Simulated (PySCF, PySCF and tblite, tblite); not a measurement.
# C6H10O: conformers and averaged spectra

Aim: find the conformers of C6H10O (`COC1=CCCC1`), weigh them, and average their properties.

Programs: PySCF 2.14.0 with density-fitted response routines of our own, and tblite 0.8.0. All values are computed, except where a source is named. Atoms count from 0 throughout.

## (1) The molecule as given

17 atoms, charge 0, multiplicity 1; geometry from: MMFF94s geometry.

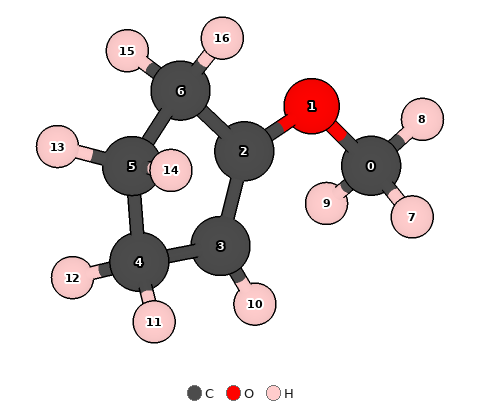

The starting geometry (carbon dark grey, oxygen red, hydrogen pink), atoms numbered.

## (2) GFN2-xTB relaxation, conformer 1

Job settings and geometry (Å):

```
{"job": {"xc": "GFN2-xTB", "basis": "xTB", "kind": "relax"}, "charge": 0, "multiplicity": 1}
C      2.551200    -0.842600    -0.341400
O      1.802200    -0.070800     0.598100
C      0.485600     0.073000     0.359500
C     -0.271000    -0.367900    -0.669400
C     -1.693700     0.056300    -0.514500
C     -1.767100     0.550900     0.920200
C     -0.325300     0.881800     1.325700
H      2.172100    -1.861900    -0.389000
H      3.589000    -0.881700    -0.006400
H      2.516300    -0.367000    -1.323100
H      0.078200    -0.960100    -1.500500
H     -2.392100    -0.772500    -0.687100
H     -1.921300     0.861000    -1.223300
H     -2.424300     1.412500     1.030100
H     -2.159200    -0.237000     1.569000
H     -0.113900     1.947200     1.224500
H     -0.133600     0.590900     2.370000
```

The run is started by

```
> OMP_NUM_THREADS=1 python ens_run.py task.json out
```

One launch serves the whole session.

Log:

```text
step      E/eV     max force
  0    -598.48363    1.536
  1    -598.50648    1.376
  2    -598.52114    0.229
  3    -598.52439    0.203
  4    -598.53066    0.173
  5    -598.53190    0.117
  6    -598.53309    0.081
  7    -598.53392    0.081
  8    -598.53447    0.042
  9    -598.53469    0.031
 10    -598.53469    0.031
 11    -598.53477    0.028
 12    -598.53498    0.023
 13    -598.53502    0.028
 14    -598.53512    0.019
 15    -598.53517    0.021
 16    -598.53522    0.018
 17    -598.53526    0.012
 18    -598.53529    0.012
 19    -598.53531    0.011
 20    -598.53533    0.011
 21    -598.53534    0.010
 22    -598.53535    0.012
 23    -598.53537    0.015
 24    -598.53539    0.016
 25    -598.53542    0.012
 26    -598.53545    0.013
 27    -598.53547    0.012
 28    -598.53549    0.013
 29    -598.53551    0.009
 30    -598.53552    0.008
 31    -598.53553    0.007
 32    -598.53554    0.006
 33    -598.53555    0.005
 34    -598.53555    0.004
```

Gain 0.052 eV; displacement 0.03 Å root mean square.

GFN2-xTB relaxation, conformer 2:

Job settings and geometry (Å):

```
{"job": {"xc": "GFN2-xTB", "basis": "xTB", "kind": "relax"}, "charge": 0, "multiplicity": 1}
C      2.426600     0.432500     0.968300
O      1.253600     1.238600     0.755800
C      0.215100     0.592500     0.171000
C     -0.797600     1.252200    -0.438800
C     -1.801000     0.297000    -0.989000
C     -1.424600    -1.031700    -0.346600
C      0.035300    -0.884900     0.108500
H      3.217300     1.089100     1.356500
H      2.769700    -0.007100     0.029000
H      2.226700    -0.344300     1.719700
H     -0.867100     2.318100    -0.515800
H     -1.712000     0.250700    -2.084700
H     -2.828200     0.587000    -0.727200
H     -2.059000    -1.212600     0.524400
H     -1.559000    -1.868800    -1.023100
H      0.176600    -1.367700     1.096300
H      0.720500    -1.328600    -0.614500
```

Log:

```text
step      E/eV     max force
  0    -598.34758    1.810
  1    -598.38275    1.557
  2    -598.40294    0.209
  3    -598.40648    0.175
  4    -598.41141    0.131
  5    -598.41250    0.108
  6    -598.41389    0.074
  7    -598.41442    0.059
  8    -598.41496    0.061
  9    -598.41524    0.048
 10    -598.41542    0.035
 11    -598.41542    0.035
 12    -598.41549    0.032
 13    -598.41570    0.047
 14    -598.41577    0.038
 15    -598.41593    0.057
 16    -598.41614    0.073
 17    -598.41631    0.057
 18    -598.41650    0.034
 19    -598.41669    0.051
 20    -598.41690    0.052
 21    -598.41711    0.049
 22    -598.41731    0.029
 23    -598.41748    0.040
 24    -598.41764    0.037
 25    -598.41780    0.040
 26    -598.41795    0.033
 27    -598.41810    0.034
 28    -598.41826    0.038
 29    -598.41841    0.036
 30    -598.41854    0.032
 31    -598.41865    0.025
 32    -598.41878    0.036
 33    -598.41892    0.037
 34    -598.41906    0.025
 35    -598.41916    0.027
 36    -598.41925    0.028
 37    -598.41937    0.033
 38    -598.41954    0.035
 39    -598.41975    0.034
 40    -598.41996    0.034
 41    -598.42013    0.025
 42    -598.42027    0.024
 43    -598.42037    0.025
 44    -598.42044    0.021
 45    -598.42051    0.016
 46    -598.42056    0.017
 47    -598.42061    0.017
 48    -598.42065    0.021
 49    -598.42070    0.021
 50    -598.42077    0.020
 51    -598.42088    0.028
 52    -598.42102    0.027
 53    -598.42118    0.028
 54    -598.42135    0.031
 55    -598.42159    0.042
 56    -598.42193    0.053
 57    -598.42225    0.055
 58    -598.42246    0.097
 59    -598.42275    0.053
 60    -598.42291    0.036
 61    -598.42315    0.044
 62    -598.42340    0.050
 63    -598.42365    0.039
 64    -598.42391    0.042
 65    -598.42413    0.039
 66    -598.42436    0.048
 67    -598.42456    0.044
 68    -598.42475    0.033
 69    -598.42488    0.033
 70    -598.42503    0.034
 71    -598.42528    0.046
 72    -598.42554    0.051
 73    -598.42576    0.043
 74    -598.42590    0.031
 75    -598.42601    0.031
 76    -598.42609    0.026
 77    -598.42616    0.020
 78    -598.42621    0.015
 79    -598.42626    0.019
 80    -598.42630    0.016
 81    -598.42633    0.010
 82    -598.42634    0.009
 83    -598.42635    0.008
 84    -598.42636    0.009
 85    -598.42637    0.006
 86    -598.42637    0.005
 87    -598.42638    0.004
```

Gain 0.079 eV; displacement 0.20 Å root mean square.

## (3) Shieldings, conformer 1: PBE0/pcSseg-1

Job settings and geometry (Å):

```
{"job": {"xc": "PBE0", "basis": "pcSseg-1", "kind": "nmr", "pop": true}, "charge": 0, "multiplicity": 1}
C      2.544455    -0.827919    -0.331478
O      1.802171    -0.085389     0.604628
C      0.477161     0.057219     0.345758
C     -0.265670    -0.388914    -0.660982
C     -1.694600     0.051317    -0.516775
C     -1.772719     0.558589     0.933592
C     -0.323431     0.867540     1.330892
H      2.168575    -1.853380    -0.408876
H      3.569969    -0.841135     0.033783
H      2.512499    -0.361738    -1.321647
H      0.058523    -0.965441    -1.508150
H     -2.397035    -0.762325    -0.705079
H     -1.919848     0.850838    -1.229776
H     -2.421294     1.427076     1.032685
H     -2.166273    -0.231347     1.573973
H     -0.085577     1.927329     1.210810
H     -0.093904     0.589713     2.359058
```

Log:

```text
coarse grid: 13808 points
cycle   1  E = -309.3354468135  dE =  9.790e-01  |g| = 5.298e-01  |ddm| = 3.619e+00
cycle   2  E = -309.3113908303  dE =  2.406e-02  |g| = 6.550e-01  |ddm| = 1.040e+00
cycle   3  E = -309.3956614190  dE = -8.427e-02  |g| = 7.389e-02  |ddm| = 5.930e-01
cycle   4  E = -309.3963332483  dE = -6.718e-04  |g| = 3.939e-02  |ddm| = 7.083e-02
cycle   5  E = -309.3966533460  dE = -3.201e-04  |g| = 9.149e-03  |ddm| = 3.943e-02
cycle   6  E = -309.3966686666  dE = -1.532e-05  |g| = 4.557e-03  |ddm| = 1.247e-02
cycle   7  E = -309.3966738842  dE = -5.218e-06  |g| = 5.411e-04  |ddm| = 4.471e-03
final grid: 132176 points
cycle   8  E = -309.4509067193  dE = -4.090e-05  |g| = 1.198e-02  |ddm| = 3.638e-02
cycle   9  E = -309.4508733957  dE =  3.332e-05  |g| = 1.797e-02  |ddm| = 2.112e-02
cycle  10  E = -309.4509356150  dE = -6.222e-05  |g| = 2.006e-03  |ddm| = 1.395e-02
cycle  11  E = -309.4509365345  dE = -9.196e-07  |g| = 3.481e-04  |ddm| = 2.167e-03
cycle  12  E = -309.4509365570  dE = -2.247e-08  |g| = 1.636e-04  |ddm| = 4.057e-04
cycle  13  E = -309.4509365632  dE = -6.161e-09  |g| = 3.103e-05  |ddm| = 1.473e-04
cycle  14  E = -309.4509365634  dE = -2.032e-10  |g| = 6.926e-06  |ddm| = 3.208e-05
converged SCF energy = -309.4509365634

GIAO shielding tensors (ppm)
atom      isotropic    diamagn.    paramagn.     s11        s22        s33       span
  0 C      129.173     245.398    -116.225     99.816    106.625    181.077     81.261
  1 O      226.234     396.885    -170.651    104.852    260.204    313.645    208.793
  2 C       17.247     254.799    -237.551    -77.587     54.480     74.849    152.436
  3 C       89.951     258.620    -168.669     13.343     99.909    156.601    143.258
  4 C      153.237     247.329     -94.092    131.711    155.996    172.006     40.295
  5 C      162.375     247.520     -85.145    139.938    173.306    173.881     33.943
  6 C      150.132     247.321     -97.189    121.930    156.040    172.424     50.494
  7 H       28.131      29.791      -1.660     25.132     25.693     33.569      8.437
  8 H       27.659      27.869      -0.210     23.546     25.817     33.613     10.066
  9 H       28.140      29.854      -1.714     25.110     25.709     33.601      8.491
 10 H       27.371      34.086      -6.715     24.387     27.057     30.671      6.284
 11 H       29.298      29.813      -0.515     25.054     27.117     35.723     10.670
 12 H       29.096      29.954      -0.857     24.887     27.065     35.336     10.448
 13 H       29.876      29.118       0.758     25.667     27.535     36.427     10.761
 14 H       29.823      29.976      -0.152     24.781     28.178     36.511     11.730
 15 H       29.066      30.074      -1.007     24.893     27.832     34.474      9.581
 16 H       29.426      30.056      -0.630     25.055     28.247     34.977      9.922
```

Wall time 33 s (1 thread of Arm Neoverse N1, shared host); peak memory 0.82 GiB.

This run: HOMO -6.16 eV, LUMO 1.35 eV; dipole 0.88 D.

## (4) Shieldings, conformer 2: PBE0/pcSseg-1

Job settings and geometry (Å):

```
{"job": {"xc": "PBE0", "basis": "pcSseg-1", "kind": "nmr", "pop": false}, "charge": 0, "multiplicity": 1}
C      2.395234     0.429123     1.064100
O      1.384600     1.228667     0.501138
C      0.259427     0.608985     0.044814
C     -0.793862     1.256302    -0.442787
C     -1.854336     0.312161    -0.922793
C     -1.404985    -1.049447    -0.364439
C      0.082828    -0.887422    -0.017920
H      3.211385     1.109470     1.303867
H      2.754957    -0.329685     0.362055
H      2.059578    -0.062214     1.983724
H     -0.886471     2.322547    -0.528102
H     -1.889296     0.303037    -2.016621
H     -2.847051     0.592158    -0.566675
H     -1.967439    -1.275511     0.541843
H     -1.571364    -1.859225    -1.072931
H      0.336382    -1.381280     0.921226
H      0.723416    -1.305636    -0.800409
```

Log:

```text
coarse grid: 13808 points
cycle   1  E = -309.3237481499  dE =  9.792e-01  |g| = 5.520e-01  |ddm| = 3.641e+00
cycle   2  E = -309.2922703901  dE =  3.148e-02  |g| = 6.962e-01  |ddm| = 1.107e+00
cycle   3  E = -309.3888536245  dE = -9.658e-02  |g| = 7.417e-02  |ddm| = 6.405e-01
cycle   4  E = -309.3897135814  dE = -8.600e-04  |g| = 3.317e-02  |ddm| = 6.962e-02
cycle   5  E = -309.3899621242  dE = -2.485e-04  |g| = 5.390e-03  |ddm| = 3.275e-02
cycle   6  E = -309.3899678062  dE = -5.682e-06  |g| = 1.768e-03  |ddm| = 6.079e-03
final grid: 132176 points
cycle   7  E = -309.4435982210  dE = -3.586e-05  |g| = 1.311e-02  |ddm| = 3.434e-02
cycle   8  E = -309.4435519812  dE =  4.624e-05  |g| = 2.038e-02  |ddm| = 2.387e-02
cycle   9  E = -309.4436329097  dE = -8.093e-05  |g| = 1.920e-03  |ddm| = 1.543e-02
cycle  10  E = -309.4436337574  dE = -8.477e-07  |g| = 3.416e-04  |ddm| = 1.942e-03
cycle  11  E = -309.4436337790  dE = -2.153e-08  |g| = 1.665e-04  |ddm| = 4.483e-04
cycle  12  E = -309.4436337855  dE = -6.481e-09  |g| = 3.500e-05  |ddm| = 1.574e-04
cycle  13  E = -309.4436337857  dE = -2.578e-10  |g| = 7.833e-06  |ddm| = 3.483e-05
converged SCF energy = -309.4436337857

GIAO shielding tensors (ppm)
atom      isotropic    diamagn.    paramagn.     s11        s22        s33       span
  0 C      129.665     244.397    -114.732    103.260    105.415    180.319     77.059
  1 O      243.313     395.264    -151.951    125.976    298.506    305.455    179.479
  2 C       21.168     256.303    -235.136    -72.194     62.373     73.324    145.518
  3 C       82.367     253.979    -171.612     -3.862    107.707    143.256    147.117
  4 C      154.244     247.858     -93.615    134.042    156.606    172.083     38.042
  5 C      162.588     246.666     -84.078    138.743    173.784    175.237     36.494
  6 C      155.648     250.631     -94.983    135.720    162.042    169.181     33.461
  7 H       27.871      27.573       0.298     23.901     25.925     33.788      9.886
  8 H       28.002      29.446      -1.444     24.212     26.463     33.331      9.119
  9 H       27.941      29.437      -1.496     24.410     25.925     33.488      9.079
 10 H       26.977      32.244      -5.267     24.463     26.154     30.315      5.853
 11 H       29.119      29.485      -0.366     25.061     26.834     35.463     10.402
 12 H       29.289      29.341      -0.052     25.185     26.841     35.842     10.656
 13 H       29.793      30.231      -0.437     24.565     28.313     36.503     11.939
 14 H       29.781      29.551       0.231     25.507     27.669     36.167     10.660
 15 H       29.221      32.017      -2.796     24.177     29.013     34.473     10.295
 16 H       29.073      31.421      -2.347     24.339     28.389     34.492     10.154
```

Wall time 30 s (1 thread of Arm Neoverse N1, shared host); peak memory 0.79 GiB.

Key values: HOMO -5.89 eV, LUMO 1.26 eV; dipole 1.87 D.

## (5) Couplings, conformer 1: B3LYP/6-31G*+pcJ-1

Job settings and geometry (Å):

```
{"job": {"xc": "B3LYP", "basis": {"default": "6-31G*", "H": "pcJ-1"}, "nuclei": ["H", "F", "P", "Si", "B"], "kind": "j"}, "charge": 0, "multiplicity": 1}
C      2.544455    -0.827919    -0.331478
O      1.802171    -0.085389     0.604628
C      0.477161     0.057219     0.345758
C     -0.265670    -0.388914    -0.660982
C     -1.694600     0.051317    -0.516775
C     -1.772719     0.558589     0.933592
C     -0.323431     0.867540     1.330892
H      2.168575    -1.853380    -0.408876
H      3.569969    -0.841135     0.033783
H      2.512499    -0.361738    -1.321647
H      0.058523    -0.965441    -1.508150
H     -2.397035    -0.762325    -0.705079
H     -1.919848     0.850838    -1.229776
H     -2.421294     1.427076     1.032685
H     -2.166273    -0.231347     1.573973
H     -0.085577     1.927329     1.210810
H     -0.093904     0.589713     2.359058
```

Log:

```text
coarse grid: 13808 points
cycle   1  E = -309.8366550154  dE =  9.319e-01  |g| = 6.033e-01  |ddm| = 3.548e+00
cycle   2  E = -309.7867548868  dE =  4.990e-02  |g| = 7.923e-01  |ddm| = 1.273e+00
cycle   3  E = -309.9187105593  dE = -1.320e-01  |g| = 9.290e-02  |ddm| = 7.483e-01
cycle   4  E = -309.9199507107  dE = -1.240e-03  |g| = 4.729e-02  |ddm| = 1.042e-01
cycle   5  E = -309.9204251876  dE = -4.745e-04  |g| = 1.269e-02  |ddm| = 5.226e-02
cycle   6  E = -309.9204600628  dE = -3.488e-05  |g| = 5.322e-03  |ddm| = 1.707e-02
cycle   7  E = -309.9204673041  dE = -7.241e-06  |g| = 7.375e-04  |ddm| = 5.609e-03
final grid: 132176 points
cycle   8  E = -309.8649745033  dE = -4.951e-05  |g| = 7.167e-03  |ddm| = 3.129e-02
cycle   9  E = -309.8649664763  dE =  8.027e-06  |g| = 9.328e-03  |ddm| = 1.462e-02
cycle  10  E = -309.8649874930  dE = -2.102e-05  |g| = 1.324e-03  |ddm| = 8.736e-03
cycle  11  E = -309.8649878376  dE = -3.446e-07  |g| = 3.352e-04  |ddm| = 1.467e-03
cycle  12  E = -309.8649878586  dE = -2.101e-08  |g| = 1.342e-04  |ddm| = 4.004e-04
cycle  13  E = -309.8649878628  dE = -4.183e-09  |g| = 3.697e-05  |ddm| = 1.430e-04
cycle  14  E = -309.8649878631  dE = -3.128e-10  |g| = 7.454e-06  |ddm| = 3.688e-05
converged SCF energy = -309.8649878631

Indirect spin-spin couplings (Hz)
  i      j    bonds     total        FC       PSO       DSO        SD
  7 H    8 H    2    -11.847   -11.232     1.995    -2.610         -
  7 H    9 H    2    -10.060    -9.558     1.872    -2.374         -
  7 H   10 H    5      0.357    -0.175    -1.148     1.680         -
  7 H   12 H    6      0.218     0.470     0.567    -0.819         -
  7 H   13 H    6     -0.330    -0.005     0.718    -1.043         -
  7 H   15 H    5     -0.300     0.139     0.931    -1.370         -
  7 H   16 H    5     -0.287    -0.021     0.516    -0.782         -
  8 H    9 H    2    -11.817   -11.201     1.997    -2.613         -
  8 H   10 H    5     -0.188     0.218     0.797    -1.202         -
  8 H   11 H    6     -0.362    -0.025     0.732    -1.068         -
  8 H   12 H    6     -0.427    -0.092     0.715    -1.050         -
  8 H   13 H    6     -0.176     0.152     0.742    -1.071         -
  8 H   14 H    6     -0.284     0.008     0.637    -0.929         -
  8 H   15 H    5     -0.275     0.031     0.675    -0.980         -
  8 H   16 H    5     -0.263     0.002     0.594    -0.858         -
  9 H   10 H    5      0.355    -0.183    -1.164     1.702         -
  9 H   12 H    6      0.322     0.412     0.135    -0.225         -
  9 H   13 H    6     -0.317    -0.036     0.612    -0.893         -
  9 H   14 H    6     -0.296     0.009     0.676    -0.981         -
  9 H   16 H    5     -0.340     0.088     0.914    -1.342         -
 10 H   11 H    3      3.591     3.671     0.417    -0.497         -
 10 H   12 H    3      2.136     2.404     0.712    -0.980         -
 10 H   13 H    4     -0.362     0.256     1.322    -1.940         -
 10 H   14 H    4     -0.719    -0.215     1.015    -1.519         -
 10 H   15 H    4     -3.311    -2.672     1.154    -1.793         -
 10 H   16 H    4     -1.832    -1.148     1.293    -1.977         -
 11 H   12 H    2    -15.221   -14.936     1.911    -2.196         -
 11 H   13 H    3      0.230     0.703     1.030    -1.502         -
 11 H   14 H    3     10.814    10.634    -0.191     0.370         -
 11 H   15 H    4      2.154     2.761     1.338    -1.945         -
 11 H   16 H    4     -0.478     0.011     1.076    -1.564         -
 12 H   13 H    3      9.191     9.038    -0.094     0.247         -
 12 H   14 H    3      9.425    10.221     1.684    -2.480         -
 12 H   15 H    4      3.963     4.044     0.061    -0.142         -
 12 H   16 H    4      2.325     2.932     1.336    -1.943         -
 13 H   14 H    2    -13.141   -12.788     1.911    -2.264         -
 13 H   15 H    3      9.833     9.679    -0.114     0.268         -
 13 H   16 H    3      0.430     0.894     1.014    -1.478         -
 14 H   15 H    3     10.453    11.240     1.672    -2.459         -
 14 H   16 H    3     11.366    11.179    -0.218     0.404         -
 15 H   16 H    2    -16.010   -15.796     1.823    -2.036         -
```

Wall time 44 s (1 thread of Arm Neoverse N1, shared host); peak memory 0.93 GiB.

Key values: HOMO -5.68 eV, LUMO 1.45 eV; dipole 0.82 D.

(Part 1 of 2 ends here.)
